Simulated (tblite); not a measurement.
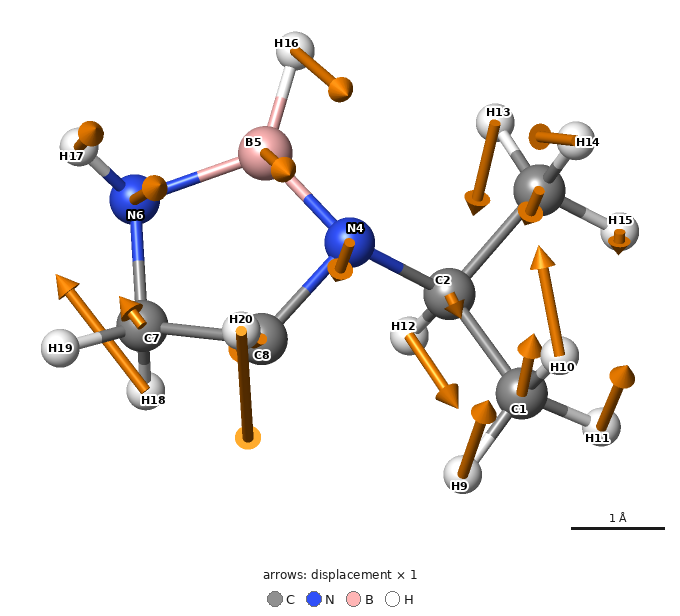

This is a relaxation of C5H12BN2 (multiplicity 2). The starting structure is drawn; orange arrows show the displacements, at their true length. The two geometries are superimposed by the best rigid fit.

The picture is a ball-and-stick view, seen at a tilt.

Level of theory: GFN2-xTB geometry optimisation, gas phase (tblite 0.8.0). 

Q: Describe the change and its energy.

A: The largest move after the best rigid fit is that of an H atom, 3.06 Å. By element the largest moves are H 3.06 Å, C 1.46 Å, N 1.10 Å, B 0.94 Å. Near-neighbour distances that change, for instance: B–N 1.508 → 1.402 Å, B–N 1.532 → 1.426 Å, C–N 1.462 → 1.378 Å, H–N 1.055 → 1.005 Å. Bond angles that change, for instance: B–N–H 105.9° → 130.2°, C–N–B 111.9° → 129.6°, C–C–H 110.4° → 124.6°. After 180 geometry steps the energy has fallen by 2.237 eV.

The GFN2-xTB geometry optimisation behind this (20 atoms in its input) needed 1.2 s (wall time) on one thread of Intel Xeon Platinum 8581C, with a peak memory of 0.18 GiB. The host was shared, so the time is rough.
